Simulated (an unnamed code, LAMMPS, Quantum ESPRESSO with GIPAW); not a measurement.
# A simulated 17O 3Q-MAS spectrum of Si5Al6H4O21

The model is a hydrous aluminosilicate glass of 36 atoms, Si5Al6H4O21, relaxed by DFT; shifts by GIPAW (PBE, against liquid water), field gradients by PAW. The triple-quantum MAS spectrum is simulated at 9.4 T (54.3 MHz, spin 5/2), sheared, with both axes in ppm so that δ_F1 = δ_iso − (10/17) δ_QIS and the centre of gravity δ_F2 = δ_iso + δ_QIS.

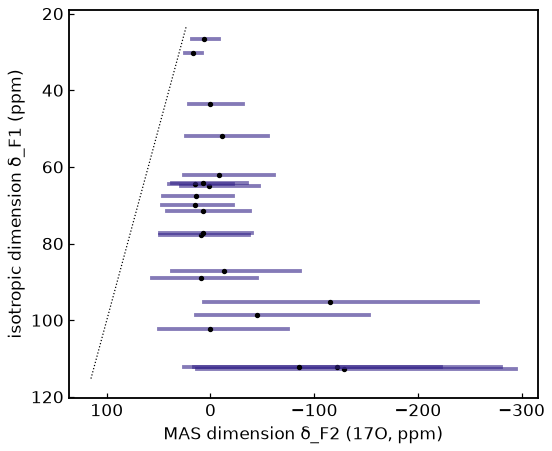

Each bar is the ridge of one atom, or of like atoms, drawn over its width; the dot is its centre of gravity, and the dotted line is δ_F1 = δ_F2.

```tsv
ridge	atoms	δ_F1 (ppm)	δ_F2 (ppm)
1	1	112.71	-129.12
2	1	112.30	-122.11
3	1	112.25	-85.66
4	1	102.33	0.83
5	1	98.70	-44.79
6	1	95.39	-115.71
7	1	88.99	9.50
8	1	87.13	-12.88
9	1	77.77	8.85
10	1	77.23	7.57
11	1	71.52	7.08
12	1	69.97	14.77
13	1	67.61	14.39
14	1	65.11	1.02
15	1	64.52	14.53
16	1	64.26	6.75
17	1	62.10	-8.43
18	1	52.06	-11.14
19	1	43.57	0.85
20	1	30.32	16.89
21	1	26.58	6.13
```

**Question.** Find δ_iso and P_Q for each ridge.

δ_iso = (17 δ_F1 + 10 δ_F2) / 27 and δ_QIS = (17/27)(δ_F2 − δ_F1) = −6000 (P_Q/ν0)² ppm, with P_Q = |C_Q| (1 + η²/3)^½.

```tsv
ridge	δ_iso (ppm)	P_Q (MHz)	surroundings in the model	mean bond (Å)	bridge angle (°)
1	23.1	8.65	bridging Al-OH-Si	1.783	119
2	25.5	8.51	bridging Al-OH-Si	1.802	122
3	39.0	7.82	bridging Al-OH-Si	1.788	141
4	64.7	5.60	bridging Si-O-Si	1.655	134
5	45.6	6.66	bridging Si-O-Si	1.634	177
6	17.2	8.08	bridging Al-OH-Al	1.867	122
7	59.5	4.96	O on 3 (AlAlSi)	1.835	-
8	50.1	5.56	bridging Si-O-Si	1.642	128
9	52.2	4.62	O on 3 (AlAlSi)	1.804	-
10	51.4	4.64	bridging Al-O-Si	1.689	129
11	47.7	4.46	bridging Al-O-Si	1.672	139
12	49.5	4.13	bridging Al-O-Si	1.697	133
13	47.9	4.06	bridging Al-O-Si	1.675	119
14	41.4	4.45	bridging Al-O-Si	1.683	134
15	46.0	3.93	bridging Al-O-Si	1.661	139
16	43.0	4.22	bridging Al-O-Si	1.677	128
17	36.0	4.67	bridging Al-O-Si	1.670	145
18	28.7	4.42	bridging Al-O-Si	1.672	142
19	27.8	3.63	O on 3 (AlAlAl)	1.795	-
20	25.3	2.04	bridging Al-O-Al	1.691	127
21	19.0	2.51	bridging Al-O-Al	1.693	133
```

The last columns come from the model and can't be read from the spectrum alone. Sites with P_Q over about 8 MHz are hard to excite and would be weak in a measured spectrum. A cell this small, quenched at 50 K/ps, samples local units but gives no reliable shares of them. The protons were placed by hand on the quenched network, so some sit on bridging oxygens, where a real glass might have hydrolysed the bridge. In tests on four oxide crystals this set-up gave field gradients 2 to 6 % above those of a second PAW code at oxygen, and 10 % below at Al in corundum. The k mesh (2×2×2, shifted) is coarse and was not converged for this cell. The reference line of 17O has a scatter of 5.3 ppm.

Wall times in the study that this comes from, which may hold more runs than are used here (PBE, Al6Si5H4O21, 36 atoms, k-mesh 2×2×2), on shared hosts:

| program | run | cutoff | hardware | wall time |
| --- | --- | --- | --- | --- |
| unnamed code | SCF and fields at the nuclei | 420 eV | 8 threads of Arm Neoverse N1 | 12 s |

Each time is that of one step. Some steps read the files of earlier runs, which need not all be listed here.

[Logs are printed without paths, hosts, clocks, repeated set-up lines and the standing remarks that a program may print on its own settings, such as how far it seeks lower states.]

[Hosts, paths, dates, database ids (printed as entryN), source tags and the programs' standing remarks are cut or masked in the printed files.]

[Where a shifted k mesh is named, it is that of the shielding runs; field gradients and relaxations by the unnamed code can have run on the unshifted mesh.]

[This study's Quantum ESPRESSO runs used a patched development version (8.0dev).]
